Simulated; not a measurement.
Al$_{31}$MoAs$_{32}$: several calculations on one system

### Relaxation

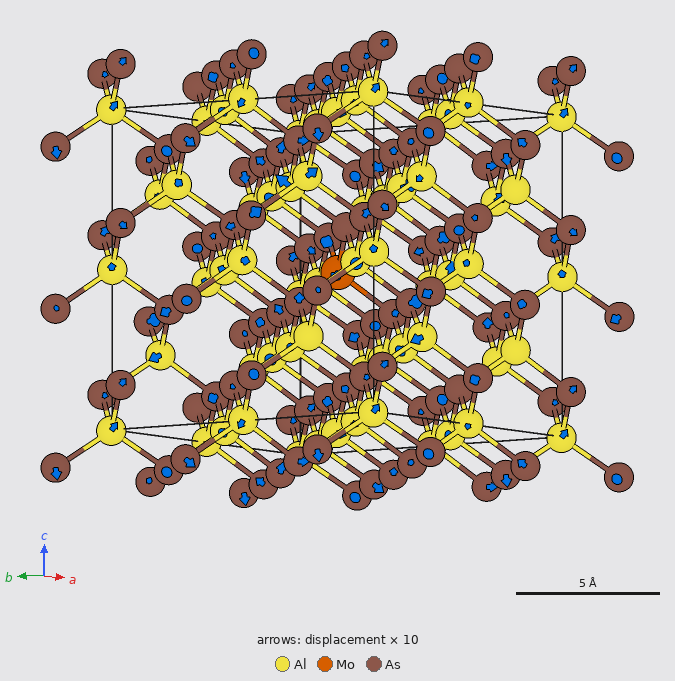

A relaxation of a defect cell of composition Al31MoAs32 (cell charge +1). The starting structure is drawn; blue arrows show the displacements, 10 times their true length.

A ball-and-stick model of the cell of the calculation, seen from a free direction.

The atoms of the start lie slightly off their symmetric places, so part of the fall in energy undoes that.

All numbers below come from DFT, PBEsol, PAW, plane waves. Settings: plane-wave cutoff 420 eV; k-point mesh 1 × 1 × 1; mesh shifted by (0.25, 0.25, 0.25); collinear spin; atoms relaxed in a fixed cell; force threshold 0.03 eV/Å; at most 80 steps.

**Describe the change and its energy.**

After 3 geometry steps the energy has fallen by 0.510 eV per cell of the calculation. The largest force component goes from 0.98 to 0.026 eV/Å. The largest move is that of an Al atom, 0.081 Å along [3 −1 1]. By element the largest moves are Al 0.081 Å, As 0.078 Å, Mo 0.048 Å. The lattice vectors keep their values. Near-neighbour distances that change, for instance: Al–As 2.410 → 2.490 Å, Al–As 2.384 → 2.454 Å, Al–As 2.520 → 2.454 Å, Al–As 2.444 → 2.498 Å. Among the angles between lasting bonds that change: Al–As–Al 113.7° → 108.6°, Al–As–Al 106.1° → 110.0°, As–Al–As 106.5° → 110.4°.

Limits of the set-up: the cell is charged, on a uniform background, and energies carry no finite-size correction.

### Relaxation

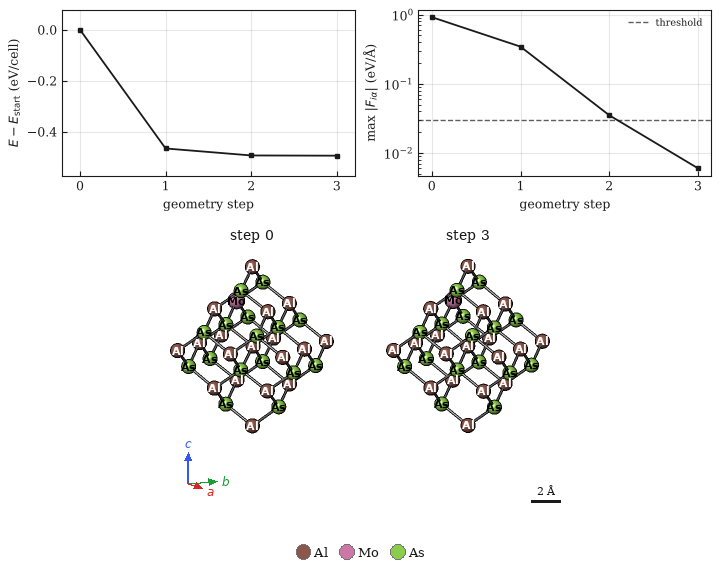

First and last geometry of a relaxation of a defect cell of composition Al31MoAs32 (cell charge −1), with the history of the run. Style: ball-and-stick. Shown: the atoms within 5.8 Å of the atom that moves most (axes of the cell of the calculation), slightly off an axis.

The atoms of the start lie slightly off their symmetric places, so part of the fall in energy undoes that.

These are results of DFT, PBEsol, PAW, plane waves, not measurements. Set-up: plane-wave cutoff 420 eV; k-point mesh 1 × 1 × 1; mesh shifted by (0.25, 0.25, 0.25); collinear spin; atoms relaxed in a fixed cell; force threshold 0.03 eV/Å; at most 80 steps.

> Read the history and describe the run.

It converged. After 3 geometry steps the energy has fallen by 0.494 eV per cell of the calculation. Largest force component: 0.92 eV/Å at the start, 0.006 eV/Å at the end. The largest move is that of an Al atom, 0.091 Å along [−1 −3 0]. Largest moves by element: Al 0.091 Å, As 0.074 Å, Mo 0.066 Å. The cell doesn't change. Near-neighbour distances that change, for instance: Al–As 2.520 → 2.449 Å, Al–As 2.404 → 2.471 Å, As–Mo 2.487 → 2.426 Å, Al–As 2.502 → 2.454 Å. Among the angles between lasting bonds that change: As–Al–As 106.5° → 111.2°, As–Al–As 112.8° → 108.9°, As–Al–As 113.2° → 109.9°. The program noted that the starting moments weren't kept. Cost: 12 s on 1 × NVIDIA GB300 Max-Q with 8 threads of Arm Neoverse-V2, peak memory 2.3 GiB.

Limits of the set-up: the cell is charged, on a uniform background, and energies carry no finite-size correction.

### Defect

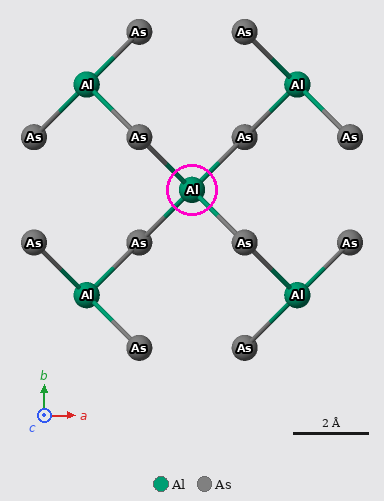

Perfect AlAs. The picture is a ball-and-stick view of the atoms within 5.4 Å of one point, in a slice 5.0 Å thick across the line of sight, seen along the c axis.

All numbers below come from an electronic-structure code, DFT, PBEsol, PAW, plane waves. (plane-wave cutoff 420 eV; k-point mesh 1 × 1 × 1; mesh shifted by (0.25, 0.25, 0.25); collinear spin) Fermi-Dirac smearing of 0.01 eV. A uniform background neutralises the charged cell. The axes drawn are those of the host's conventional cell.

An aluminium atom is replaced by molybdenum at the ringed place, in charge state +1. The supercell has 64 sites, and the atoms are relaxed at the host's cell.

Question: How do the neighbours respond?

Answer: In the host the Al atom has 4 As at 2.46 Å; the Mo atom ends with 4 As at 2.45 Å. Of the host's atoms, an arsenic atom moves furthest from its site, by 0.05 Å. The cell's net moment is 2.00 μB.

The relaxed defect, seen from the same direction:

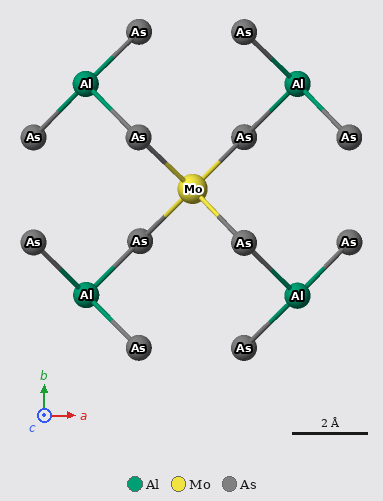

Limits of the set-up: the cell is charged, on a uniform background, and energies carry no finite-size correction.

### Defect

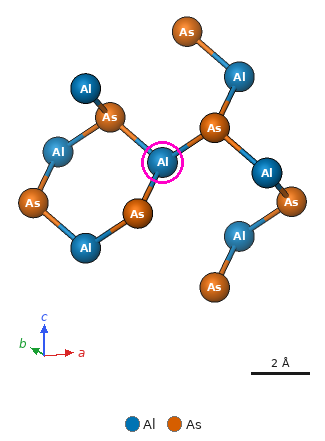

Perfect AlAs. The picture is a ball-and-stick view of the atoms within 5.4 Å of one point, in a slice 3.4 Å thick across the line of sight, seen slightly off an axis.

The calculation used DFT, PBEsol, PAW, plane waves. Set-up: plane-wave cutoff 420 eV; k-point mesh 1 × 1 × 1; mesh shifted by (0.25, 0.25, 0.25); collinear spin. Fermi-Dirac smearing of 0.01 eV. A uniform background neutralises the charged cell. The axes drawn are those of the host's conventional cell.

An aluminium atom is replaced by molybdenum at the ringed place, in charge state −1. The supercell has 64 sites, and the atoms are relaxed at the host's cell.

**How do the neighbours respond?**

In the host the Al atom has 4 As at 2.46 Å; the Mo atom ends with 4 As at 2.43 to 2.44 Å. Of the host's atoms, an arsenic atom moves furthest from its site, by 0.05 Å. The Mo atom itself moves 0.05 Å from where it was put. The cell ends without a net magnetic moment.

The relaxed defect, seen from the same direction:

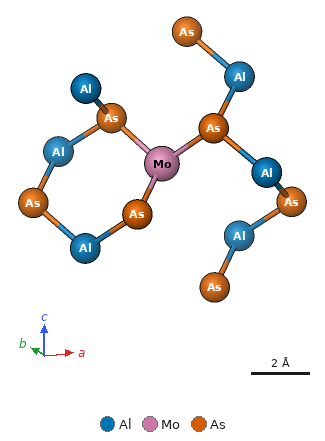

Limits of the set-up: the cell is charged, on a uniform background, and energies carry no finite-size correction.
